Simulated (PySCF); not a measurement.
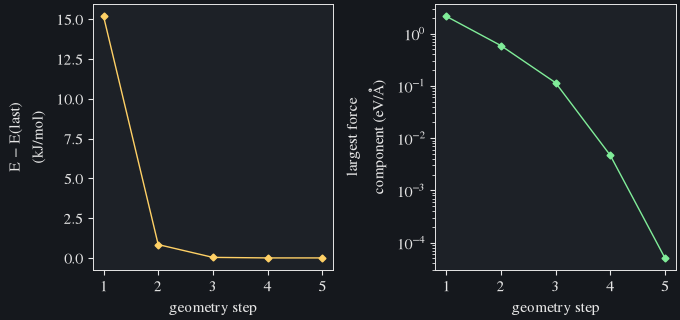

History of a geometry optimisation. SnO2 molecule; PySCF, RKS-based PBE0, Sn x2c-TZVPall, O x2c-TZVPall; spin-free X2C-1e, Gaussian nucleus; density fitting. The start has point group D∞h, which is kept. A held symmetry can leave a saddle point.

The optimisation met its thresholds at geometry 5, counting the start as the first. The energy fell by about 15 kJ/mol from the first step to the last. The largest force component goes from about 2.2 eV/Å at the start to 5 × 10⁻⁵ eV/Å at the end.

Run time: the PySCF run behind this (3 atoms in its input) needed 24 s on 4 threads (processor not recorded).
